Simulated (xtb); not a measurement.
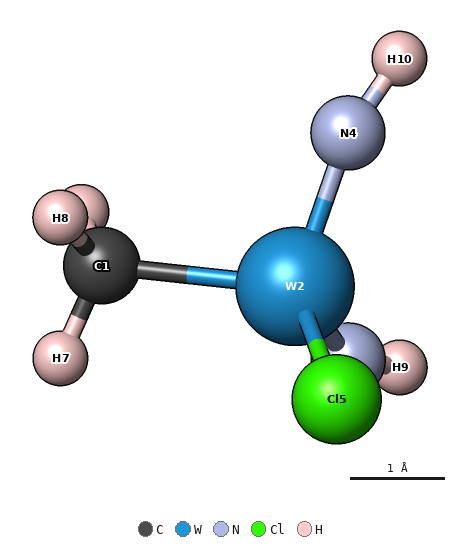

The structure (ball-and-stick view, seen at a tilt; atoms are numbered from 1 in the order of the input). Sticks mark near contacts.

**CH$_{5}$ClN$_{2}$W: polarizability calculation**

- system: CH$_{5}$ClN$_{2}$W, SMILES [CH3][W](=[NH])(=[NH])[Cl]
- method: PTB (xtb 6.7.1 later snapshot)

The geometry comes from this level: PBE0-D4/def2-TZVP.

## Input file (start.xyz)
```
10

C     -1.460200     0.075200    -0.356000
W      0.575400     0.372700     0.120700
N      0.737700    -0.394200     1.677200
N      1.411500    -0.511700    -1.126700
Cl     1.155900     2.590200     0.167200
H     -1.742800    -0.977700    -0.379900
H     -2.072000     0.581800     0.397400
H     -1.653900     0.509000    -1.342300
H      1.107600    -1.068200     2.329700
H      2.024200    -1.228300    -1.484400
```

Hardware: 1 thread of Arm Neoverse N1, 98 GiB of memory available, shared host.

Run as:
```bash
xtb -c 0 --alpha --ptb -- start.xyz | tee out.txt
```

## What the program printed
```
* xtb version 6.7.1
   ID    Z sym.   atoms
    1    6 C      1
    2   74 W      2
    3    7 N      3, 4
    4   17 Cl     5
    5    1 H      6-10

           -------------------------------------------------
          |                Calculation Setup                |
           -------------------------------------------------

          program call               : xtb -c 0 --alpha --ptb -- start.xyz
          coordinate file            : start.xyz
          omp threads                :                     1

           -------------------------------------------------
          |                      P T B                      |
           -------------------------------------------------

                              @@@ @

          ...................................................
          :                      SETUP                      :
          :.................................................:
          :  # atomic orbitals                  96          :
          :  # shells                           42          :
          :  # electrons                        40          :
          :  # open shells                       0          :
          :  max. iterations                     2          :
          :  Hamiltonian                       PTB          :
          :  PC potential                    false          :
          :  electronic temp.          300.0000000     K    :
          :  -> integral cutoff          0.2500000E+02      :
          :  verbosity level                     2          :
          ...................................................

          --- Calculation progress: ---
              1st iteration...
              2nd iteration...
          --- Two-step SCF done. ---

           -------------------------------------------------
          |                Property Printout                |
           -------------------------------------------------

    * Orbital Energies and Occupations

         #    Occupation            Energy/Eh            Energy/eV
      -------------------------------------------------------------
         1        2.0000           -3.0935976             -84.1811
       ...           ...                  ...                  ...
         8        2.0000           -0.7604438             -20.6927
         9        2.0000           -0.5843930             -15.9021
        10        2.0000           -0.5202704             -14.1573
        11        2.0000           -0.5145295             -14.0011
        12        2.0000           -0.4847510             -13.1907
        13        2.0000           -0.4806205             -13.0784
        14        2.0000           -0.4429456             -12.0532
        15        2.0000           -0.4385495             -11.9335
        16        2.0000           -0.4219623             -11.4822
        17        2.0000           -0.3838456             -10.4450
        18        2.0000           -0.3736203             -10.1667
        19        2.0000           -0.3564005              -9.6982
        20        2.0000           -0.3347178              -9.1081 (HOMO)
        21                          0.0342273               0.9314 (LUMO)
        22                          0.0897732               2.4429
        23                          0.0899737               2.4483
        24                          0.1448283               3.9410
        25                          0.1600497               4.3552
        26                          0.2472582               6.7282
        27                          0.2560202               6.9667
        28                          0.2615170               7.1162
        29                          0.2788213               7.5871
        30                          0.3041796               8.2771
        31                          0.3393757               9.2349
       ...                                ...                  ...
        96                        279.9191230            7616.9870
      -------------------------------------------------------------
                  HL-Gap            0.3689450 Eh           10.0395 eV
             Fermi-level            0.0000000 Eh            0.0000 eV

    * Atomic partial charges (q)     Shell populations (p)
    ----------------------------------------------------------------------------------------------------------
      #  sym   q                     1          2          3          4          5          6          7
    ----------------------------------------------------------------------------------------------------------
      1  C    -0.32287               0.56658    0.30074    2.22459    1.05830    0.17265
      2  W     1.08788               1.09977    0.82878    0.29026    5.63042    0.85824    3.35626    0.84840
      3  N    -0.36259               0.88912    0.39332    2.74093    1.24549    0.09372
      4  N    -0.36224               0.88913    0.39335    2.74073    1.24531    0.09372
      5  Cl   -0.16357               1.27154    0.54034    4.05190    1.22816    0.07162
      6  H     0.03439               0.67011    0.13650    0.15900
      7  H     0.02920               0.67210    0.14021    0.15848
      8  H     0.02905               0.67223    0.14024    0.15848
      9  H     0.01538               0.60211    0.11736    0.26515
     10  H     0.01535               0.60216    0.11738    0.26512
    ----------------------------------------------------------------------------------------------------------
      total:   0.00000

Wiberg/Mayer (AO) data.
largest (>0.10) Wiberg bond orders for each atom

 ---------------------------------------------------------------------------
     #   Z sym  total        # sym  WBO       # sym  WBO       # sym  WBO
 ---------------------------------------------------------------------------
     1   6      3.949 --     7      0.987     8      0.987     6      0.979
                             2      0.940
     2  74      6.367 --     4      2.058     3      2.057     5      1.189
                             1      0.940
     3   7      3.263 --     2      2.057     9      1.018
     4   7      3.263 --     2      2.058    10      1.018
     5  17      1.339 --     2      1.189
     6   1      0.995 --     1      0.979
     7   1      1.009 --     1      0.987
     8   1      1.009 --     1      0.987
     9   1      1.057 --     3      1.018
    10   1      1.057 --     4      1.018
 ---------------------------------------------------------------------------

Topologies differ in total number of bonds
Writing topology from bond orders to xtbtopo.mol

 --------------------------------------
    Molecular dipole moment (a.u.)
    X        Y        Z
 --------------------------------------
    0.0148  -0.6464   0.0313
 --------------------------------------
    Total dipole moment (a.u. / Debye):
    0.6473   1.6453

 --------------------------------------
    Molecular quadrupole tensor: (a.u.)
         X         Y         Z
    X    1.0322
    Y  -11.3960   -1.5856
    Z    0.5177   -2.6233    0.5534

 --------------------------------------
    Numerical polarizability tensor: (a.u.)
         X         Y         Z
    X   68.0354   -1.9721   -1.4824
    Y   -1.9721   78.9253   -0.6647
    Z   -1.4824   -0.6647   74.2905
 --------------------------------------
    Total isotropic dipole polarizability (a.u. / Å³):
   73.7504  10.9287

------------------------------------------------------------------------
------------------------------------------------------------------------
 total:
 *  cpu-time:     0 d,  0 h,  0 min,  0.063 sec
 * ratio c/w:     0.999 speedup
 SCF:
 *  cpu-time:     0 d,  0 h,  0 min,  0.062 sec
 * ratio c/w:     0.999 speedup
```

## Standard error
```
normal termination of xtb
```

## Key numbers

```tsv
quantity	value
outcome	converged
electrons treated	40
HOMO	−9.11 eV
LUMO	0.93 eV
dipole moment	1.65 D
peak memory	0.072 GiB
```
